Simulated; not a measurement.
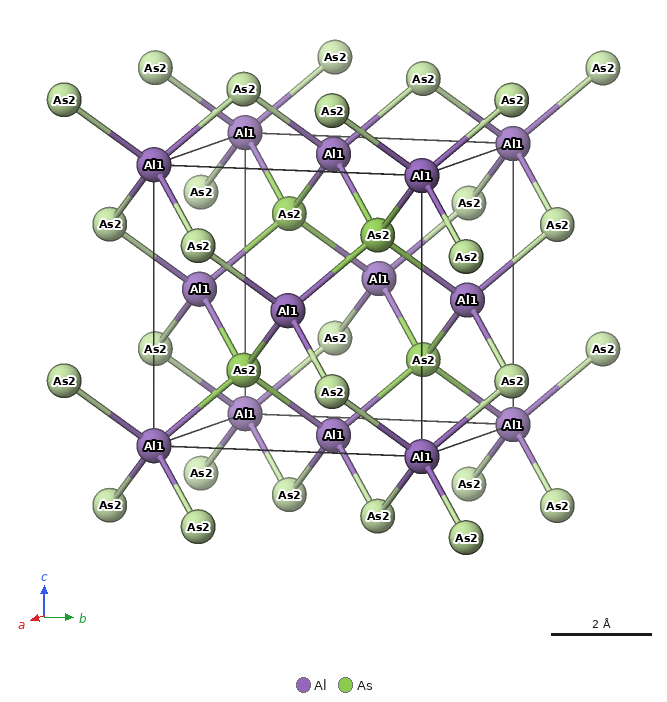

Figure 1. The structure (ball-and-stick view of the cell 4 times as large as that of the calculation, set on its symmetry axes, seen slightly off an axis; neighbours outside the cell are drawn fainter; atoms are numbered from 1 in the order of the input).

## AlAs: single-point calculation

- system: AlAs (F-43m, 2 atoms in the cell)
- method: DFT PBEsol, scalar-relativistic, plane waves, PAW, no spin polarisation

The structure was built on a prototype by a generator; it need not be a known phase. Figures and captions count atoms from 1; the log counts them from 0 in places.

## Log
```
Engine: dft, x86_64-unknown-linux-gnu
Pseudopotentials: kind: paw
Pseudopotential: Al, paw, valence charge 3, recommended cutoff 420 eV (normal), Al.paw
Pseudopotential: As, paw, valence charge 15, recommended cutoff 420 eV (normal), As.paw
Functional definition: PBEsol
  exchange = pbesol_x
  correlation = pbesol_c
Crystal: 2 atoms, lattice volume = 45.682 Å³
Basis set: ecut = 420 eV, 893 PW (Γ), exchange–correlation on 54×54×54 points (8 copies of the dense FFT grid, shifted against one another)
Bands: 13, of which v1, the nominal top of the filled ones, is band 9 counted from 1 (8 counted from 0)
Symmetry: 24 space group operations
Space group: F-43m (ITA 216), of the structure as read, at distance tolerance 3.6e-5 Å
k-points: 29 of 512 (time reversal used)
Non-local potential: Al, projectors of the file, l = 0: 2, l = 1: 2, l = 2: 1
Non-local potential: As, projectors of the file, l = 0: 2, l = 1: 2, l = 2: 3, l = 3: 1
PAW form: soft (Blöchl's): semilocal exchange-correlation on the pseudo side does not see the compensation charge
PAW frozen core: Al, regenerated for the run's functional, and the local potential with it (the file was generated under x = pbe(κ = 0.804, μ = 0.2195149727645171), c = pbe(β = 0.06672455060314922))
PAW frozen core: As, regenerated for the run's functional, and the local potential with it (the file was generated under x = pbe(κ = 0.804, μ = 0.2195149727645171), c = pbe(β = 0.06672455060314922))
PAW one-centre angular grid: Al, 110 points (default); XC on 64 Gauss nodes
PAW one-centre angular grid: As, 590 points (default); XC on 64 Gauss nodes
Initial density: superposition of atomic densities (neutral atoms: chi_scale 0, normalization atom), corrected by the library's trained network
Initial wavefunctions: pseudopotential atomic-orbital guess
Functional: x = pbesol(κ = 0.804, μ = 0.12345679012345678), c = pbesol(β = 0.046)
SCF iter   1: F=—  HF=-5338.443871 eV  |F-HF|=—  |Δ(HF+E_count)|=         —  Δρ=2.75e-3  dr2=6.07e-3  ethr=1.77e-3  ⟨swp⟩=6.0  Hψ=2348  notcnv=0
preconditioner: auto → none  [insulator: Δε(μ)=1.303 eV  Ē_g=9.819 eV  σ=0.020 eV  W_gap=1.00  n_scr=14 (ndim 8)  ℏωp=15.5 eV  f_vac=0.006  D(μ)=0.00/eV (n_scr^D=0)  ε∞_Penn≈3.5]
SCF iter   2: F=—  HF=-5338.442122 eV  |F-HF|=—  |Δ(HF+E_count)|=   1.75e-3  Δρ=1.09e-3  dr2=5.57e-4  ethr=3.37e-5  ⟨swp⟩=2.4  Hψ=829  notcnv=0
SCF iter   3: F=—  HF=-5338.442124 eV  |F-HF|=—  |Δ(HF+E_count)|=   2.73e-6  Δρ=3.46e-4  dr2=5.16e-5  ethr=3.09e-6  ⟨swp⟩=2.0  Hψ=493  notcnv=0
SCF iter   4: F=—  HF=-5338.442104 eV  |F-HF|=—  |Δ(HF+E_count)|=   2.04e-5  Δρ=8.11e-5  dr2=1.67e-6  ethr=2.87e-7  ⟨swp⟩=2.6  Hψ=579  notcnv=0
SCF iter   5: F=—  HF=-5338.442105 eV  |F-HF|=—  |Δ(HF+E_count)|=   7.94e-7  Δρ=9.98e-6  dr2=2.63e-8  ethr=9.27e-9  ⟨swp⟩=2.0  Hψ=625  notcnv=0
SCF iter   6: F=-5338.442105 eV  HF=-5338.442105 eV  |F-HF|=6.09e-9  |Δ(HF+E_count)|=   8.42e-8  Δρ=3.34e-6  dr2=3.31e-9  ethr=1.46e-10  ⟨swp⟩=4.0  Hψ=1096  notcnv=0
SCF 1 converged in 6 iterations: F = -5338.442105 eV  dr2 = 3.31e-9
  greatest PAW one-centre occupation: 0.999 electrons in one spin orbital (limit 2), on the As atom at site 1 (counted from 0), in its partial waves of l = 2
```

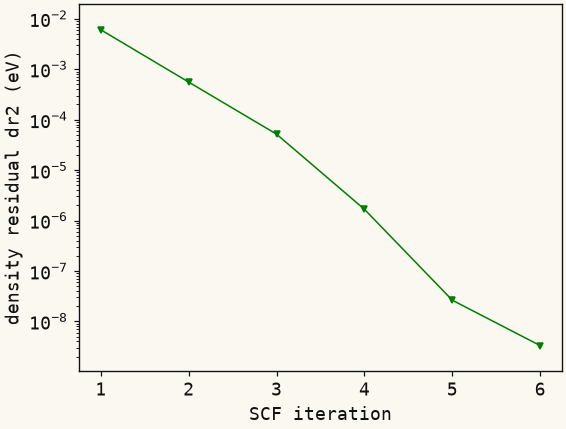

Figure 2. Convergence of the self-consistent field: density residual dr2 against the SCF iteration. The residual falls at every step.

```
NSCF: frozen V_eff on 16 k-points
NSCF: frozen V_eff on 16 k-points
NSCF: frozen V_eff on 16 k-points
NSCF: frozen V_eff on 13 k-points
NSCF: frozen V_eff on 5 k-points
NSCF: frozen V_eff on 11 k-points
NSCF: frozen V_eff on 9 k-points
NSCF: frozen V_eff on 5 k-points
NSCF: frozen V_eff on 11 k-points
NSCF: frozen V_eff on 4 k-points
NSCF: frozen V_eff on 6 k-points
NSCF: frozen V_eff on 4 k-points
NSCF: frozen V_eff on 6 k-points
NSCF: frozen V_eff on 4 k-points
NSCF: frozen V_eff on 6 k-points
NSCF: frozen V_eff on 4 k-points
NSCF: frozen V_eff on 4 k-points
NSCF: frozen V_eff on 2 k-points
NSCF: frozen V_eff on 3 k-points
SCF converged after 6 iterations
Free energy (F): -5338.442105 eV
Harris-Foulkes:  -5338.442105 eV  (|F-HF|=6.09e-9)
Internal energy: -5338.442105 eV  (E = F + TS)
E sigma→0 (E₀):  -5338.442105 eV
Fermi energy:    6.864913 eV
--- Per-component energies (eV) ---
  E_band       = -269.799678
  E_kinetic    = 126.533368
  E_local      = -2121.634565  (includes V_loc(G=0)·N_el)
  E_nonlocal   = -657.650627
  E_hartree    = 1132.298893
  E_xc         = -117.929579
  E_vxc        = -108.268531  (∫ρ·V_xc dr)
  E_paw        = -2248.249857  (= ΣΔE_a)
  E_vpaw       = 226.620464  (= ΣTr[D̂ρ^β])
  E_aug_tail   = 0.000005  (compensation charges beyond the density's cutoff)
  E_ewald      = -1452.795311
  E_core_change = 0.985568  (= ΣΔE_core)
  E_smearing   = -0.000000  (= −TS)
  E_closure    = 0.000000  (closes the sum)
  Σ components = -5338.442105   (vs F -5338.442105, Δ=0.00e0)
--- Forces (eV/Å), atoms counted from 1 ---
  atom   1  Al     0.00000000    -0.00000000    -0.00000000
  atom   2  As    -0.00000000     0.00000000    -0.00000000
  max |Σ_I F_I| component: 1.56e-16 eV/Å
--- Stress (GPa, compression-positive) ---
        0.002914      -0.000000      -0.000000
       -0.000000       0.002914       0.000000
       -0.000000       0.000000       0.002914
  P = ⅓ Tr σ = 0.0029 GPa (0.029 kbar)
--- Band table (eV; the first three rows and the last of 29) ---
  k-point 0: bands = ["-28.2107", "-28.2107", "-28.2107", "-28.2000", "-28.2000", "-5.6534", "6.1934", "6.1934", "6.1934", "8.0990", "10.4549", "10.4549", "10.4549"]
  k-point 1: bands = ["-28.2106", "-28.2105", "-28.2105", "-28.2000", "-28.2000", "-5.5018", "4.7507", "6.0337", "6.0337", "8.8784", "10.7347", "10.7347", "10.8267"]
  k-point 2: bands = ["-28.2105", "-28.2102", "-28.2102", "-28.1999", "-28.1999", "-5.0815", "2.8018", "5.7187", "5.7187", "8.7199", "11.0695", "11.0695", "12.5262"]
  k-point 28: bands = ["-28.2104", "-28.2099", "-28.2088", "-28.2002", "-28.1995", "-3.6773", "1.1341", "3.0150", "3.3692", "10.4265", "11.7788", "11.8182", "12.1690"]
```

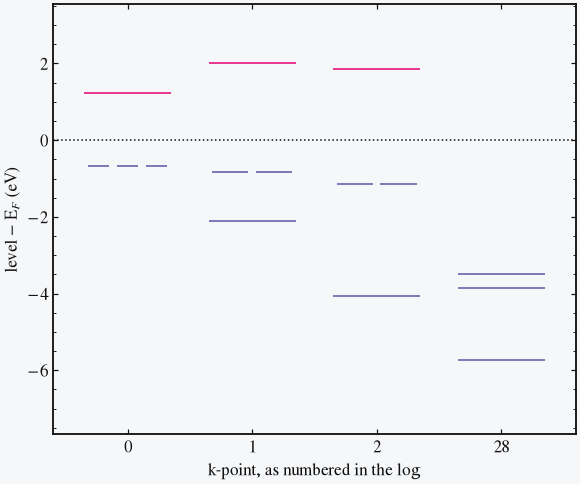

Figure 3. Kohn–Sham levels near the Fermi level (dotted) at the few k-points that the log prints; levels within 0.02 eV of each other stand side by side. Among these points the highest filled and lowest empty levels are 1.91 eV apart; the gap on the full mesh, 1.34 eV, has an edge at a point that isn't printed.

This output came from the following input.

## Input
```yaml
crystal:
  lattice:
    - [0.0, 2.8372982412, 2.8372982412]
    - [2.8372982412, 0.0, 2.8372982412]
    - [2.8372982412, 2.8372982412, 0.0]
  atoms:
    - { symbol: Al, position: [0.0, 0.0, 0.0] }
    - { symbol: As, position: [0.25, 0.25, 0.25] }
basis:
  ecutwfc: 420
kpoints:
  mp_grid: { grid: [8, 8, 8] }
  band_path: { path: [VBM, CBM], npoints: 2 }
hamiltonian:
  xc: pbesol
scf:
  occupations: { method: gaussian, width: 0.02 }
output:
  forces: true
  stress: true
  eigenvalues: true
```

Command:
```bash
dft run input.yaml --threads 1 --pin off --max-ram 2560MiB --backend cpu --events-out ev --progress --plain --runs-dir out
```

## Key numbers

```csv
quantity,value
outcome,converged
space group (tolerance 0.01 Å),F-43m (216)
electrons treated,18
free energy,−5338.4421 eV
Fermi energy,6.865 eV
gap on the k-point mesh,1.34 eV
gap on the band path,1.34 eV
pressure,0.00 GPa
largest force (length of the vector),under 0.001 eV/Å
hardware,"1 thread of Intel Xeon @ 2.70GHz, 189 GiB of memory available, shared host"
wall time,6.3 s
peak memory,0.33 GiB
```
